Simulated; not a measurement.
# Sn: a trial structure relaxed, part 2 of 3

Where does Sn go from the start given, F type (C2/c, No. 15)?

DFT PBE, scalar-relativistic, plane waves, PAW. The steps go on from the part before.

### Step 4. Coarse relaxation

Input file input.yaml:

```yaml
crystal:
  lattice:
    - [3.1496255497, -1.7984283291, 0.0]
    - [3.1496255497, 1.7984283291, 0.0]
    - [-0.6801387524, 0.0, 4.9780250004]
  atoms:
    - { symbol: Sn, position: [0.8217725589, 0.8217725589, 0.2543391171] }
    - { symbol: Sn, position: [0.1782274411, 0.1782274411, 0.7456608829] }
basis:
  ecutwfc: 420
kpoints:
  mp_grid: { grid: [6, 6, 4] }
hamiltonian:
  xc: pbe
scf:
  occupations: { method: gaussian, width: 0.1 }
  lower_state_search: "off"
output:
  forces: true
  stress: true
  eigenvalues: true
relax:
  adjacent_minimum: "off"
  f_tol: 0.04
  max_steps: 70
  cell: { stress_tol: 0.4 }
```

What it wrote:

```text
Warning: RAYON_NUM_THREADS=1 ignored (pool sized by the plan → 1); use --threads N
Engine: dft, x86_64-unknown-linux-gnu
Pseudopotentials: kind: paw
Pseudopotential: Sn, paw, valence charge 14, recommended cutoff 420 eV (normal), Sn.paw
Functional definition: PBE
  parameter kappa = 0.804
  parameter beta = 0.06672455060314922
  exchange = pbe_x(kappa = kappa, mu = beta*pi^2/3)
  correlation = pbe_c(beta = beta)
Crystal: 2 atoms, lattice volume = 56.395 Å³
Basis set: ecut = 420 eV, 1087 PW (Γ), exchange–correlation on 50×50×72 points (8 copies of the dense FFT grid, shifted against one another)
Bands: 18, of which v1, the nominal top of the filled ones, is band 14 counted from 1 (13 counted from 0)
Symmetry: 4 space group operations
Space group: C2/m (ITA 12), of the structure as read, at distance tolerance 3.8e-5 Å
k-points: 47 of 144
Non-local potential: Sn, projectors of the file, l = 0: 2, l = 1: 2, l = 2: 2, l = 3: 2
PAW form: soft (Blöchl's): semilocal exchange-correlation on the pseudo side does not see the compensation charge
PAW one-centre angular grid: Sn, 590 points (default); XC on 64 Gauss nodes
Initial density: superposition of atomic densities (neutral atoms: chi_scale 0, normalization atom), corrected by the library's trained network
Initial wavefunctions: pseudopotential atomic-orbital guess
Functional: x = pbe(κ = 0.804, μ = 0.2195149727645171), c = pbe(β = 0.06672455060314922)
SCF iter   1: F=—  HF=-12048.204068 eV  |F-HF|=—  |Δ(HF+E_count)|=         —  Δρ=1.75e-3  dr2=2.36e-3  ethr=1.77e-3  ⟨swp⟩=5.4  Hψ=4177  notcnv=0
preconditioner: auto → none  [insulator: Δε(μ)=0.100 eV  Ē_g=19.875 eV  σ=0.100 eV  W_gap=0.52  n_scr=14 (ndim 8)  ℏωp=26.2 eV  f_vac=0.000  D(μ)=0.71/eV (n_scr^D=2)  ε∞_Penn≈2.7]
SCF iter   2: F=—  HF=-12048.202347 eV  |F-HF|=—  |Δ(HF+E_count)|=   1.72e-3  Δρ=7.68e-4  dr2=3.72e-4  ethr=8.41e-6  ⟨swp⟩=2.9  Hψ=1942  notcnv=0  defer=1
SCF iter   3: F=—  HF=-12048.202378 eV  |F-HF|=—  |Δ(HF+E_count)|=   3.13e-5  Δρ=3.10e-4  dr2=1.06e-4  ethr=1.33e-6  ⟨swp⟩=2.0  Hψ=1485  notcnv=0  defer=1
SCF iter   4: F=—  HF=-12048.202360 eV  |F-HF|=—  |Δ(HF+E_count)|=   1.87e-5  Δρ=1.05e-4  dr2=6.33e-6  ethr=3.79e-7  ⟨swp⟩=2.0  Hψ=1466  notcnv=0  defer=1
SCF iter   5: F=—  HF=-12048.202357 eV  |F-HF|=—  |Δ(HF+E_count)|=   2.28e-6  Δρ=5.19e-5  dr2=7.22e-7  ethr=2.26e-8  ⟨swp⟩=2.9  Hψ=1500  notcnv=0  defer=1
SCF iter   6: F=-12048.202358 eV  HF=-12048.202358 eV  |F-HF|=4.55e-8  |Δ(HF+E_count)|=   1.02e-6  Δρ=1.02e-5  dr2=4.62e-8  ethr=3.57e-10  ⟨swp⟩=7.4  Hψ=4281  notcnv=0
SCF 1 converged in 6 iterations: F = -12048.202358 eV  dr2 = 4.62e-8
relax step   1: F+E_penalty+E_count = -12048.20235824 eV  Δ(F+E_penalty+E_count) = +0.000e0 eV  max|allowed force component| = 9.372e-2 eV/Å  Δτ_max = 0.0000 Å  P = +0.574 GPa  Ω = 56.395 Å³  (6 SCF iters, dr2 threshold 1.00e-7 eV, accepted)
Crystal: 2 atoms, lattice volume = 57.061 Å³
Basis set: ecut = 420 eV, 1095 PW (Γ), exchange–correlation on 50×50×72 points (8 copies of the dense FFT grid, shifted against one another)
Initial density: handed on by an earlier stage of this run
Initial wavefunctions: those handed on with the density
iter 1 solved again at ethr=2.17e-6 eV; its pass at ethr=3.10e-3 eV (dr2=6.06e-4 eV) is discarded
SCF iter   1: F=—  HF=-12048.223679 eV  |F-HF|=—  |Δ(HF+E_count)|=         —  Δρ=1.15e-3  dr2=6.75e-4  ethr=2.17e-6  ⟨swp⟩=2.9  Hψ=5900  notcnv=0
preconditioner: auto → Kerker (q_TF=auto, 2.423 Å⁻¹)  [metal: Δε(μ)=0.056 eV  Ē_g=19.810 eV  σ=0.100 eV  W_gap=0.30  n_scr=14 (ndim 8)  ℏωp=26.0 eV  f_vac=0.000  D(μ)=1.09/eV (n_scr^D=2)]
SCF iter   2: F=—  HF=-12048.223642 eV  |F-HF|=—  |Δ(HF+E_count)|=   3.74e-5  Δρ=7.40e-4  dr2=3.17e-4  ethr=2.17e-6  ⟨swp⟩=1.0  Hψ=846  notcnv=0
SCF iter   3: F=—  HF=-12048.223617 eV  |F-HF|=—  |Δ(HF+E_count)|=   2.46e-5  Δρ=9.37e-5  dr2=9.08e-6  ethr=1.13e-6  ⟨swp⟩=1.5  Hψ=938  notcnv=0
SCF iter   4: F=—  HF=-12048.223618 eV  |F-HF|=—  |Δ(HF+E_count)|=   5.77e-7  Δρ=4.18e-5  dr2=1.57e-6  ethr=3.24e-8  ⟨swp⟩=2.9  Hψ=1527  notcnv=0
SCF iter   5: F=-12048.223618 eV  HF=-12048.223618 eV  |F-HF|=4.02e-8  |Δ(HF+E_count)|=   4.47e-8  Δρ=8.72e-6  dr2=9.46e-8  ethr=7.14e-10  ⟨swp⟩=4.8  Hψ=3909  notcnv=0
SCF 2 converged in 5 iterations: F = -12048.223618 eV  dr2 = 9.46e-8
relax step   2: F+E_penalty+E_count = -12048.22361752 eV  Δ(F+E_penalty+E_count) = -2.126e-2 eV  max|allowed force component| = 4.118e-2 eV/Å  Δτ_max = 0.0313 Å  P = -0.252 GPa  Ω = 57.061 Å³  energy of the carried Pulay correction = -1.183e-4 eV  (5 SCF iters, dr2 threshold 2.00e-7 eV, accepted)
Crystal: 2 atoms, lattice volume = 56.125 Å³
Basis set: ecut = 420 eV, 1091 PW (Γ), exchange–correlation on 50×50×72 points (8 copies of the dense FFT grid, shifted against one another)
iter 1 solved again at ethr=2.70e-6 eV; its pass at ethr=3.10e-3 eV (dr2=7.57e-4 eV) is discarded
SCF iter   1: F=—  HF=-12048.231955 eV  |F-HF|=—  |Δ(HF+E_count)|=         —  Δρ=1.20e-3  dr2=7.91e-4  ethr=2.70e-6  ⟨swp⟩=2.1  Hψ=5498  notcnv=0
preconditioner: auto → Kerker (q_TF=auto, 2.430 Å⁻¹)  [metal: Δε(μ)=0.066 eV  Ē_g=19.854 eV  σ=0.100 eV  W_gap=0.36  n_scr=16 (ndim 8)  ℏωp=26.2 eV  f_vac=0.000  D(μ)=1.31/eV (n_scr^D=4)]
SCF iter   2: F=—  HF=-12048.231907 eV  |F-HF|=—  |Δ(HF+E_count)|=   4.73e-5  Δρ=7.89e-4  dr2=3.79e-4  ethr=2.70e-6  ⟨swp⟩=1.0  Hψ=846  notcnv=0
SCF iter   3: F=—  HF=-12048.231875 eV  |F-HF|=—  |Δ(HF+E_count)|=   3.21e-5  Δρ=9.80e-5  dr2=7.31e-6  ethr=1.35e-6  ⟨swp⟩=2.2  Hψ=984  notcnv=0
SCF iter   4: F=—  HF=-12048.231878 eV  |F-HF|=—  |Δ(HF+E_count)|=   3.27e-6  Δρ=3.58e-5  dr2=1.11e-6  ethr=2.61e-8  ⟨swp⟩=2.4  Hψ=1417  notcnv=0
SCF iter   5: F=-12048.231878 eV  HF=-12048.231878 eV  |F-HF|=5.13e-8  |Δ(HF+E_count)|=   1.15e-7  Δρ=1.07e-5  dr2=9.24e-8  ethr=7.14e-10  ⟨swp⟩=6.2  Hψ=3950  notcnv=0
SCF 3 converged in 5 iterations: F = -12048.231878 eV  dr2 = 9.24e-8
relax step   3: F+E_penalty+E_count = -12048.23187827 eV  Δ(F+E_penalty+E_count) = -8.261e-3 eV  max|allowed force component| = 7.161e-2 eV/Å  Δτ_max = 0.0292 Å  P = +0.474 GPa  Ω = 56.125 Å³  energy of the carried Pulay correction = +4.838e-5 eV  (5 SCF iters, dr2 threshold 2.00e-7 eV, accepted)
[... 9 lines left out ...]
relax step   4: F+E_penalty+E_count = -12048.24357140 eV  Δ(F+E_penalty+E_count) = -1.169e-2 eV  max|allowed force component| = 6.492e-2 eV/Å  Δτ_max = 0.0194 Å  P = +0.142 GPa  Ω = 56.024 Å³  energy of the carried Pulay correction = +6.654e-5 eV  (5 SCF iters, dr2 threshold 2.00e-7 eV, accepted)
[... 11 lines left out ...]
relax step   5: F+E_penalty+E_count = -12048.24615689 eV  Δ(F+E_penalty+E_count) = -2.585e-3 eV  max|allowed force component| = 6.758e-2 eV/Å  Δτ_max = 0.0811 Å  P = -0.040 GPa  Ω = 55.364 Å³  energy of the carried Pulay correction = +1.858e-4 eV  (6 SCF iters, dr2 threshold 2.00e-7 eV, accepted)
[... 11 lines left out ...]
relax step   6: F+E_penalty+E_count = -12048.25300139 eV  Δ(F+E_penalty+E_count) = -6.845e-3 eV  max|allowed force component| = 7.261e-2 eV/Å  Δτ_max = 0.0817 Å  P = +1.008 GPa  Ω = 54.124 Å³  energy of the carried Pulay correction = +4.140e-4 eV  (6 SCF iters, dr2 threshold 2.00e-7 eV, accepted)
[... 10 lines left out ...]
relax step   7: F+E_penalty+E_count = -12048.27044049 eV  Δ(F+E_penalty+E_count) = -1.744e-2 eV  max|allowed force component| = 1.101e-1 eV/Å  Δτ_max = 0.1281 Å  P = -0.143 GPa  Ω = 55.461 Å³  energy of the carried Pulay correction = +1.683e-4 eV  (6 SCF iters, dr2 threshold 2.00e-7 eV, accepted)
[... 11 lines left out ...]
relax step   8: F+E_penalty+E_count = -12048.29519220 eV  Δ(F+E_penalty+E_count) = -2.475e-2 eV  max|allowed force component| = 2.785e-2 eV/Å  Δτ_max = 0.0802 Å  P = +0.070 GPa  Ω = 55.260 Å³  energy of the carried Pulay correction = +2.048e-4 eV  (6 SCF iters, dr2 threshold 2.00e-7 eV, accepted)
[... 10 lines left out ...]
relax step   9: F+E_penalty+E_count = -12048.29766889 eV  Δ(F+E_penalty+E_count) = -2.477e-3 eV  max|allowed force component| = 8.516e-3 eV/Å  Δτ_max = 0.0305 Å  P = -0.082 GPa  Ω = 55.405 Å³  energy of the carried Pulay correction = +1.784e-4 eV  (5 SCF iters, dr2 threshold 2.00e-7 eV, accepted)
Basis set: ecut = 420 eV, 1085 PW (Γ), exchange–correlation on 48×48×80 points (8 copies of the dense FFT grid, shifted against one another)
Initial wavefunctions: pseudopotential atomic-orbital guess (no wavefunctions were taken with the density)
iter 1 solved again at ethr=1.12e-7 eV; its pass at ethr=3.10e-3 eV (dr2=3.14e-5 eV) is discarded
SCF iter   1: F=—  HF=-12048.299815 eV  |F-HF|=—  |Δ(HF+E_count)|=         —  Δρ=1.46e-4  dr2=2.30e-6  ethr=1.12e-7  ⟨swp⟩=2.9  Hψ=6173  notcnv=0
preconditioner: auto → Kerker (q_TF=auto, 2.435 Å⁻¹)  [metal: Δε(μ)=0.011 eV  Ē_g=19.911 eV  σ=0.100 eV  W_gap=0.06  n_scr=14 (ndim 8)  ℏωp=26.4 eV  f_vac=0.000  D(μ)=1.53/eV (n_scr^D=10)]
SCF iter   2: F=—  HF=-12048.299820 eV  |F-HF|=—  |Δ(HF+E_count)|=   5.26e-6  Δρ=7.70e-5  dr2=6.17e-7  ethr=8.22e-9  ⟨swp⟩=3.0  Hψ=1536  notcnv=0
SCF iter   3: F=—  HF=-12048.299822 eV  |F-HF|=—  |Δ(HF+E_count)|=   2.02e-6  Δρ=1.10e-5  dr2=1.93e-8  ethr=2.20e-9  ⟨swp⟩=2.4  Hψ=1510  notcnv=0
SCF iter   4: F=-12048.299822 eV  HF=-12048.299822 eV  |F-HF|=6.91e-11  |Δ(HF+E_count)|=   4.34e-8  Δρ=1.47e-6  dr2=1.07e-9  ethr=4.57e-12  ⟨swp⟩=4.6  Hψ=4003  notcnv=0
SCF 10 converged in 4 iterations: F = -12048.299822 eV  dr2 = 1.07e-9
relax step  10: F+E_penalty+E_count = -12048.29982192 eV  Δ(F+E_penalty+E_count) = -2.153e-3 eV  max|allowed force component| = 8.478e-3 eV/Å  Δτ_max = 0.0000 Å  P = -0.015 GPa  Ω = 55.405 Å³  stress off target by 1.03e-1 GPa  SCF on the basis re-selected at this cell (its energy is not comparable with the rows above)  (4 SCF iters)
basis re-selected at this cell: Δ(F+E_penalty+E_count) = -2.153e-3 eV, ΔP = +0.067 GPa vs the last step (what re-selecting the basis moved, of the pressure what is left beyond the Pulay correction that the steps carried, after the strain that the cell walked since its last selection, with what the two solves' SCF thresholds leave and, on support functions, any second-order correction that the steps lacked; it is no measure of the basis error at this ecutwfc). The dense FFT grid was sized anew with the basis: this SCF ran on 24×24×40 points, the steps before it on 25×25×36, so part of this shift can come from that change (see relax.cell in the input reference). This SCF's stress stands 1.03e-1 GPa from its target on what of the cell is left free (relax.cell.stress_tol is 4.00e-1 GPa) and its largest allowed force component is 8.48e-3 eV/Å (relax.f_tol is 4.00e-2 eV/Å): within both
SCF converged after 4 iterations
Free energy (F): -12048.299822 eV
Harris-Foulkes:  -12048.299822 eV  (|F-HF|=6.91e-11)
Internal energy: -12048.292151 eV  (E = F + TS)
E sigma→0 (E₀):  -12048.295987 eV
Entropy (-TS):   -0.007671 eV (-3.835 meV/atom)
Fermi energy:    10.601757 eV
--- Per-component energies (eV) ---
  E_band       = -169.720576
  E_kinetic    = 371.571350
  E_local      = -1680.986326  (includes V_loc(G=0)·N_el)
  E_nonlocal   = -65.338804
  E_hartree    = 1051.752590
  E_xc         = -765.465449
  E_vxc        = -192.246358  (∫ρ·V_xc dr)
  E_paw        = -8269.959457  (= ΣΔE_a)
  E_vpaw       = -706.226000  (= ΣTr[D̂ρ^β])
  E_aug_tail   = -0.000001  (compensation charges beyond the density's cutoff)
  E_ewald      = -2689.866055
  E_smearing   = -0.007671  (= −TS)
  E_closure    = -0.000000  (closes the sum)
  Σ components = -12048.299822   (vs F -12048.299822, Δ=0.00e0)
--- Forces (eV/Å), atoms counted from 1 ---
  atom   1  Sn     0.00847752    -0.00000000    -0.00722907
  atom   2  Sn    -0.00847752     0.00000000     0.00722907
  max |Σ_I F_I| component: 0.00e0 eV/Å
--- Stress (GPa, compression-positive) ---
        0.070243      -0.000000       0.042764
       -0.000000      -0.102836      -0.000000
        0.042764      -0.000000      -0.010953
  P = ⅓ Tr σ = -0.0145 GPa (-0.145 kbar)
--- Band table (eV; the first three rows and the last of 47) ---
  k-point 0: bands = ["-11.0551", "-11.0168", "-10.9463", "-10.9407", "-10.9359", "-10.9079", "-10.9070", "-10.8581", "-10.8471", "-10.8043", "-0.3979", "3.5607", "6.0242", "15.0116", "17.6437", "18.0202", "18.1753", "18.3157"]
  k-point 1: bands = ["-11.0497", "-11.0209", "-10.9673", "-10.9440", "-10.9140", "-10.9138", "-10.8989", "-10.8496", "-10.8425", "-10.8171", "-0.0942", "2.2753", "7.9240", "14.8926", "15.3774", "17.3937", "18.2516", "18.3561"]
  k-point 2: bands = ["-11.0361", "-11.0351", "-10.9607", "-10.9605", "-10.9193", "-10.9193", "-10.8526", "-10.8515", "-10.8412", "-10.8401", "0.8072", "0.8211", "11.1859", "11.1999", "16.2186", "16.2246", "18.3550", "18.3771"]
  k-point 46: bands = ["-11.0687", "-11.0677", "-10.9752", "-10.9747", "-10.8628", "-10.8621", "-10.8203", "-10.8201", "-10.7965", "-10.7958", "4.0422", "4.0688", "6.2372", "6.2464", "13.9759", "14.0288", "15.6794", "15.6913"]
--- Relaxed structure (9 steps of the walk, 9 accepted, 1 SCFs on fresh bases) ---
  F+E_penalty+E_count = -12048.29982192 eV   max|allowed force component| = 8.478e-3 eV/Å   (the final SCF, on the basis selected at the relaxed cell)
  cell:  # Å, volume = 55.4054 Å³
    - [3.0765494604858947, -1.59155610582545, 0.1912544941508964]
    - [3.0765494604858947, 1.59155610582545, 0.1912544941508964]
    - [-0.36207823451850496, 0.0, 5.635144386938894]
  atoms:
    - { symbol: Sn, position: [0.8782563370843747, 0.8782563370843747, 0.2502432205899598] }
    - { symbol: Sn, position: [0.12174366291562498, 0.12174366291562498, 0.74975677941004] }
```

Run time: 29 s. Hardware: 1 thread of an x86-64 CPU, shared host; peak memory 0.41 GiB.

Relaxation path:

| step | E - E(step 1) (eV/cell) | largest force component (eV/Å) | pressure (GPa) | volume (Å³) |
| --- | --- | --- | --- | --- |
| 1 | 0.0000 | 0.0937 | 0.57 | 56.39 |
| 2 | -0.0213 | 0.0412 | -0.25 | 57.06 |
| 3 | -0.0295 | 0.0716 | 0.47 | 56.12 |
| 4 | -0.0412 | 0.0649 | 0.14 | 56.02 |
| 5 | -0.0438 | 0.0676 | -0.04 | 55.36 |
| 6 | -0.0506 | 0.0726 | 1.01 | 54.12 |
| 7 | -0.0681 | 0.1101 | -0.14 | 55.46 |
| 8 | -0.0928 | 0.0278 | 0.07 | 55.26 |
| 9 | -0.0953 | 0.0085 | -0.08 | 55.41 |
| 10 | -0.0975 | 0.0085 | -0.01 | 55.41 |

Step 1 is the start. Step 10 repeats the geometry before it on a plane-wave basis chosen anew for that cell, so its energy need not be comparable with the rows above.

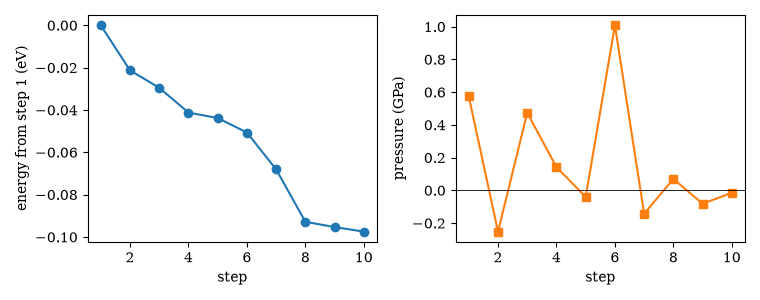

Energy and pressure along the relaxation.

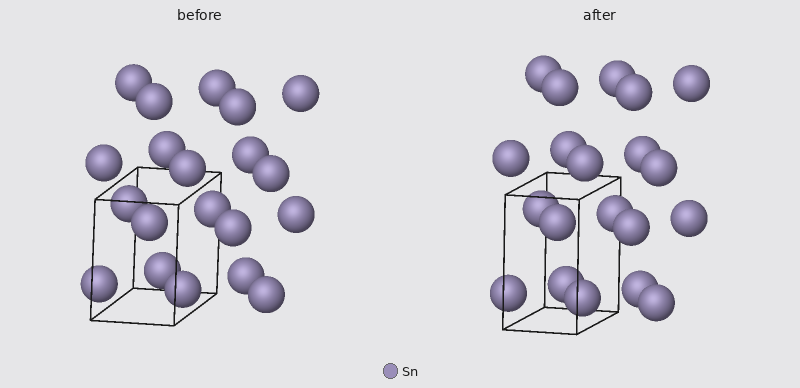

Before and after, at one scale.

Lengths and angles in the start's conventional setting:

|  | before | after | change |
| --- | --- | --- | --- |
| a (Å) | 6.299 | 6.165 | -2.1 % |
| b (Å) | 3.597 | 3.183 | -11.5 % |
| c (Å) | 5.024 | 5.647 | +12.4 % |
| β (°) | 97.78 | 90.12 | -7.8 % |
| volume (Å³/atom) | 28.20 | 27.70 | -1.8 % |
| shortest distance (Å) | 3.104 | 3.183 | +2.5 % |
| space group (0.01 Å) | C2/m | C2/m | same |

The run keeps the 4 symmetry operations of the start, so it could not have lowered the symmetry.

(Part 2 of 3 ends here.)
